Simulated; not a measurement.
# Barriers and T(E) in SiC/WS2/NbC, part 5 of 5

Is SiC/WS2/NbC a contact for electrons or for holes? The semiconductor is SiC zinc blende(111), undoped, with its far face capped by hydrogen, and the metal is NbC rock salt(111), with WS2 3R layers between them (two layers in the relaxed core). After relaxation the nearest pair at the metal is C–S at 2.94 Å, at a slant, too long for a bond. The common net has a side of 3.097 Å, which strains the semiconductor by +0.0 %, the layer between by -2.3 % and the metal by -2.7 %, against typed lattice constants near PBE's. The first steps treat the bulk crystals alone.

PBE+D3(BJ) DFT, plane waves, PAW files (the session's first sound run).

So far, transmission at the Fermi level (a spin, zone mean): step 5 (the contact's transmission, atomic planes in the barrier 6 …) 9.9e-7. Also channels of the lower lead: step 5 0.0278.

## (6) The contact's transmission, atomic planes in the barrier 9, gap between the electrodes 20.05 Å

Level of this step: PBE DFT, plane waves, PAW files; ballistic transmission by layer matching between semi-infinite leads.

System of this step: SiC/WS2/NbC. The cell holds 38 atoms: 14 C, 7 Si, 6 S, 3 W, 7 Nb and 1 H. Its edges and angles: a = 3.097 Å, b = 3.097 Å, c = 67.528 Å, α = 90.0°, β = 90.0°, γ = 120.0°. Regions: left electrode, 14 atoms (7 C and 7 Si); barrier, 9 atoms (6 S and 3 W); right electrode, 14 atoms (7 C and 7 Nb). Vacuum lies along c.

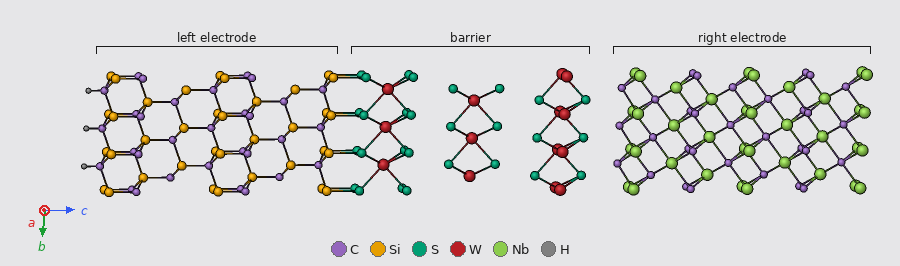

The cell of this step (carbon purple, silicon orange, sulfur teal, tungsten red, niobium green, hydrogen grey). Bonds to atoms that aren't drawn are left out. 1×3×1 cells are drawn. Some periodic images of atoms are drawn too.

A thicker layer between them.

Input file input.yaml:

```yaml
crystal:
  lattice:
    - [3.097, 0.0, 0.0]
    - [-1.5485, 2.6820806755, 0.0]
    - [0.0, 0.0, 67.5278554001]
  atoms:
    - { symbol: C, position: [0.66666667, 0.33333333, 0.1199504997] }
    - { symbol: Si, position: [0.0, 0.0, 0.1291708196] }
    - { symbol: C, position: [0.0, 0.0, 0.1570811957] }
    - { symbol: Si, position: [0.33333333, 0.66666667, 0.1663015156] }
    - { symbol: C, position: [0.33333333, 0.66666667, 0.1942118916] }
    - { symbol: Si, position: [0.66666667, 0.33333333, 0.2034322115] }
    - { symbol: C, position: [0.66666667, 0.33333333, 0.2313425876] }
    - { symbol: Si, position: [0.0, 0.0, 0.2405629075] }
    - { symbol: C, position: [0.0, 0.0, 0.2684732835] }
    - { symbol: Si, position: [0.33333333, 0.66666667, 0.2776936034] }
    - { symbol: C, position: [0.33333333, 0.66666667, 0.3056039795] }
    - { symbol: Si, position: [0.66666667, 0.33333333, 0.3148242994] }
    - { symbol: C, position: [0.66666667, 0.33333333, 0.343175572] }
    - { symbol: Si, position: [0.0, 0.0, 0.3514744126] }
    - { symbol: S, position: [0.0, 0.0, 0.3849234649] }
    - { symbol: W, position: [0.66666667, 0.33333333, 0.4094145599] }
    - { symbol: S, position: [0.0, 0.0, 0.4332512901] }
    - { symbol: S, position: [0.66666667, 0.33333333, 0.4760686379] }
    - { symbol: W, position: [0.33333333, 0.66666667, 0.4996903645] }
    - { symbol: S, position: [0.66666667, 0.33333333, 0.5235270948] }
    - { symbol: S, position: [0.33333333, 0.66666667, 0.5663444426] }
    - { symbol: W, position: [0.0, 0.0, 0.5899661692] }
    - { symbol: S, position: [0.33333333, 0.66666667, 0.613727244] }
    - { symbol: C, position: [0.66666667, 0.33333333, 0.6483153891] }
    - { symbol: Nb, position: [0.0, 0.0, 0.6648531025] }
    - { symbol: C, position: [0.33333333, 0.66666667, 0.684696906] }
    - { symbol: Nb, position: [0.66666667, 0.33333333, 0.7039371031] }
    - { symbol: C, position: [0.0, 0.0, 0.7231773002] }
    - { symbol: Nb, position: [0.33333333, 0.66666667, 0.7424174973] }
    - { symbol: C, position: [0.66666667, 0.33333333, 0.7616576945] }
    - { symbol: Nb, position: [0.0, 0.0, 0.7808978916] }
    - { symbol: C, position: [0.33333333, 0.66666667, 0.8001380887] }
    - { symbol: Nb, position: [0.66666667, 0.33333333, 0.8193782858] }
    - { symbol: C, position: [0.0, 0.0, 0.838618483] }
    - { symbol: Nb, position: [0.33333333, 0.66666667, 0.8578586801] }
    - { symbol: C, position: [0.66666667, 0.33333333, 0.8770988772] }
    - { symbol: Nb, position: [0.0, 0.0, 0.8963390743] }
    - { symbol: H, position: [0.66666667, 0.33333333, 0.1036609257] }
kpoints:
  mp_grid: { grid: [12, 12, 1] }
scf:
  occupations: { method: fermi_dirac, width: 0.1 }
  max_iter: 150
hamiltonian:
  xc: pbe
efield:
  axis: 3
  dipole_correction: true
output:
  transmission:
    kmesh: [18, 18]
    e_range: [-2.5, 2.5]
    de: 0.05
    leads: [[5, 7], [30, 32]]
  dos: { projected: true, e_range: [-6, 5], de: 0.05 }
  write_potential: true
  write_density: true
  volumetric_format: npy
```

Command:

```sh
$ dft run input.yaml --threads 4 --pin off --max-ram 16384MiB --backend cpu --events-out ev --progress --plain --runs-dir out
```

Numbers of over 12 decimals in the logs are rounded to 6 here.

What it wrote:

```text
[...]
Crystal: 38 atoms, lattice volume = 560.914 Å³
Basis set: ecut = 420 eV, 10917 PW (Γ)
Bands: 165, of which v1, the nominal top of the filled ones, is band 127 counted from 1 (126 counted from 0)
Symmetry: 6 space group operations
[...]
k-points: 19 of 144 (time reversal used)
[...]
SCF iter   1: F=—  HF=-76425.627865 eV  |F-HF|=—  |Δ(HF+E_count)|=         —  Δρ=1.58e-2  dr2=5.48e2  ethr=1.77e-3  p=-0.194 e·Å  D=-6.27e-2 V/Å  ΔV_dip=4.24 eV  dr2_dipole=8.37e2  V_vac-E_F(+/−)=5.08/0.90 eV  ⟨swp⟩=8.2  Hψ=16572  notcnv=0  defer=10
[...]
SCF iter  17: F=-76423.999494 eV  HF=-76423.999494 eV  |F-HF|=2.67e-8  |Δ(HF+E_count)|=   8.93e-9  Δρ=1.17e-6  dr2=3.07e-8  ethr=3.94e-11  p=-0.083 e·Å  D=-2.67e-2 V/Å  ΔV_dip=1.80 eV  dr2_dipole=1.27e-9  V_vac-E_F(+/−)=4.52/2.80 eV  ⟨swp⟩=14.8  Hψ=8719  notcnv=0
[...]
SCF 1 converged in 17 iterations: F = -76423.999494 eV  dr2 = 3.07e-8
[...]
transmission: 249 of 2479 steps passed
transmission: 497 of 2479 steps passed
[...]
transmission: 2479 of 2479 steps passed
[...]
SCF converged after 17 iterations
Free energy (F): -76423.999494 eV
[...]
Internal energy: -76423.685174 eV  (E = F + TS)
E sigma→0 (E₀):  -76423.842334 eV
Entropy (-TS):   -0.314320 eV (-8.272 meV/atom)
Fermi energy:    10.845738 eV
Dipole field:    D = -0.026671 V/Å  (p = -0.082674 e·Å, saw-weighted, corrected)
Work function:   Φ+ = 4.5219 eV (in doubt: plateau slope 5.3e-1 eV/Å)   Φ− = 2.7979 eV
[...]
--- Band table (eV; the first three rows and the last of 19) ---
  k-point 0: bands = [... 123 lower, 10.4060, 10.4060, 10.6364, 10.6364, 10.6570, 10.9259, 11.0241, 11.0241, ... 34 higher]
  k-point 1: bands = [... 123 lower, 10.1691, 10.2306, 10.4901, 10.6796, 10.8033, 10.9384, 11.3160, 11.3756, ... 34 higher]
  k-point 2: bands = [... 123 lower, 9.8663, 10.1725, 10.3147, 10.4766, 10.7041, 10.9881, 11.0247, 11.2561, ... 34 higher]
  k-point 18: bands = [... 123 lower, 10.3954, 10.8613, 11.0451, 11.3464, 11.6809, 11.8606, 11.8627, 11.8928, ... 34 higher]
--- Transmission ---
  basis      : 73 plane waves across, 67 finite elements along
  points     : 37, standing for a mesh of 18 x 18
[...]
channels       : 2.777778e-2 a spin
[...]
slowest decay  : 0.0874 /Å at (0.4444, 0.0556)
[...]
channels       : 1.129630e0 a spin
[...]
slowest decay  : 0.0858 /Å at (0.3333, 0.2778)
  junction   : crystal 0 to crystal 1, 16.88 to 52.61 Å
    transmission   : 3.105452e-9 a spin
[...]
```

It took 2.4 min on 4 threads of Intel Xeon Platinum 8488C (Sapphire Rapids), shared host; peak memory 3.4 GiB; 9.4 min of CPU time.

This step gave:

```
free energy                                         : -76423.9995 eV
Fermi energy                                        : 10.85 eV
transmission at the Fermi level (a spin, zone mean) : 3.11e-9
potential step in the lower lead                    : 140.5 meV
potential step in the upper lead                    : 34.6 meV
```

One spin. Transmission, zone mean against energy, zero at the Fermi level:

```tsv
energy (eV)	transmission, zone mean
-2.5000	0.0107
-2.2500	0.0164
-2.2000	0.0170
-2.0000	0.00341
-1.7500	0.00168
-1.5000	3.0e-31
-1.2500	0
-1.0000	0
-0.7500	0
-0.5000	0
-0.2500	0
0.0000	3.1e-9
0.2500	1.1e-8
0.5000	1.7e-7
0.7500	3.3e-7
1.0000	1.4e-6
1.2500	1.1e-5
1.5000	1.9e-4
1.7500	0.0132
2.0000	0.0190
2.1000	0.0216
2.2500	0.0205
2.3500	0.114
2.5000	0.145
```

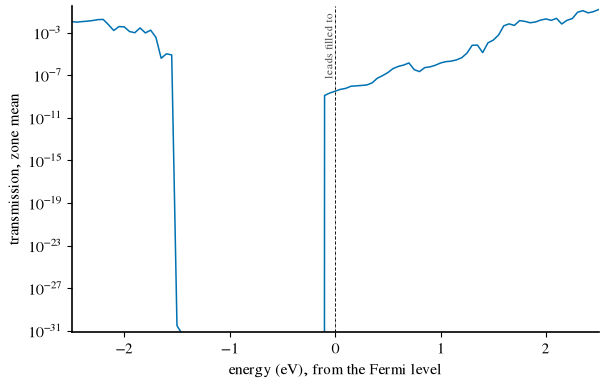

Transmission, zone mean against energy.

One spin. The open channels, zone mean by energy, zero at the Fermi level:

```tsv
energy (eV)	lower lead	upper lead
-2.5000	1.03	0.667
-2.2500	0.713	0.444
-2.0000	0.472	0.315
-1.7500	0.287	0.370
-1.5000	0.0401	0.441
-1.2500	0	0.620
-1.0000	0	0.824
-0.7500	0	0.929
-0.5000	0	1.08
-0.2500	0	1.15
0.0000	0.0278	1.13
0.2500	0.0648	1.33
0.5000	0.120	1.41
0.7500	0.176	1.47
1.0000	0.269	1.75
1.2500	0.343	1.71
1.5000	0.398	1.64
1.7500	0.528	1.91
2.0000	0.602	2.28
2.2500	0.676	1.87
2.5000	0.861	1.69
```

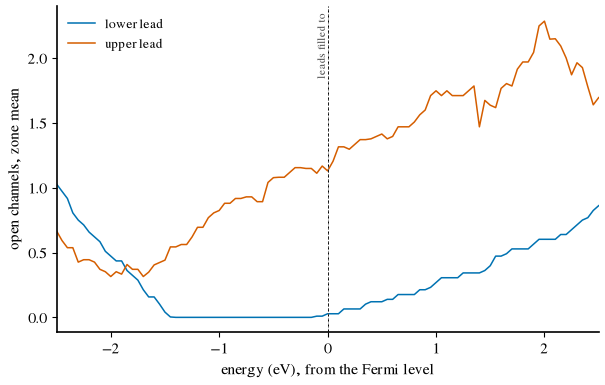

Open channels, zone mean against energy.

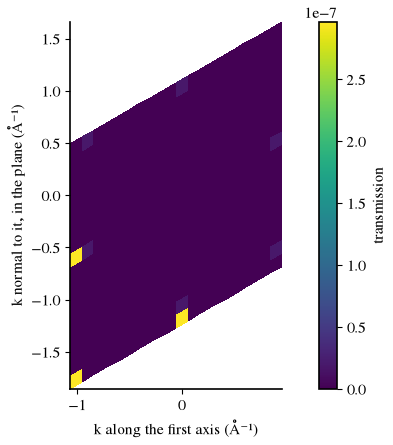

Transmission over k1 and k2. At 0.0000 eV from the Fermi level.

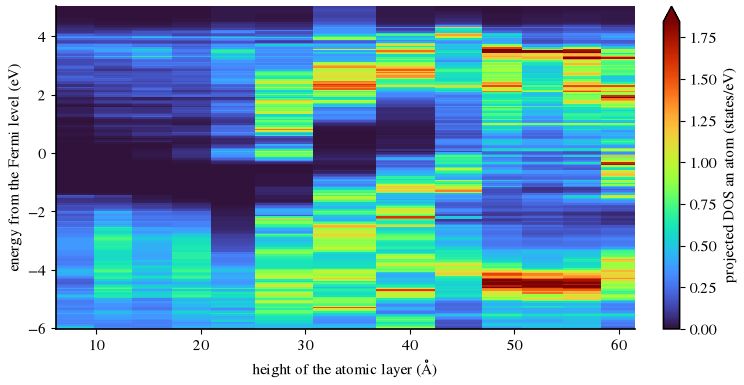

Projected DOS an atom over height of the atomic layer and energy from the Fermi level. Layers: H C Si C Si C Si C Si C Si C Si C Si S W S S W S S W S C Nb C Nb C Nb C Nb C Nb C Nb C Nb; projections on atoms miss part of the total, and the computed bands can run out at the top of the range; a column is the mean of 3 neighbouring layers, the last of those left over.

The semiconductor's channels close between -1.45 and -0.10 eV. In the worse lead the potential repeats within 140 meV, which the program flags as too much for a lead, so a field runs through the lead, as a polar stacking gives, or the lead is short. At one or more of this run's solves the program warned of density in the dipole ramp over its bound, where dipole, forces and levels can be off.

## (7) Summary of results

```yaml
valence_edge_of_the_semiconductor_lead_against_the_fermi_level_6_planes: -1.45 eV
conduction_edge_of_the_semiconductor_lead_against_the_fermi_level_6_planes: -0.10 eV
valence_edge_of_the_semiconductor_lead_against_the_fermi_level_9_planes: -1.45 eV
conduction_edge_of_the_semiconductor_lead_against_the_fermi_level_9_planes: -0.10 eV
```

What this shows: The metal's Fermi level lies at the conduction edge of the semiconductor (edges at -1.45 and -0.10 eV), so no Schottky barrier is left for electrons in the semiconductor, and the layer between limits the current. The edges are read from the typed mesh and energy grid, to 0.05 eV at best; the semiconductor's potential still steps by 141 meV a period, so they depend on where the lead is cut. Adding 3 atomic planes to the layer under the metal moves the conduction edge by +0.00 eV, about one grid step or less. The semiconductor is undoped and only a few nanometres thick, with its far face capped by hydrogen. A semilocal functional narrows gaps, and the two barriers add up to the gap, so their sum is too small. No spin-orbit coupling, phonons, disorder or image charges enter; the interfaces are ordered, one cell wide and lattice-matched by strain. Semilocal gaps are too small, which can bring a band edge of the barrier nearer to the Fermi level than it is.

[Logs are printed without paths, hosts, clocks, repeated set-up lines and the standing remarks that a program may print on its own settings, such as how far it seeks lower states.]

[Hosts, paths, dates, database ids (printed as entryN), source tags and the programs' standing remarks are cut or masked in the printed files.]
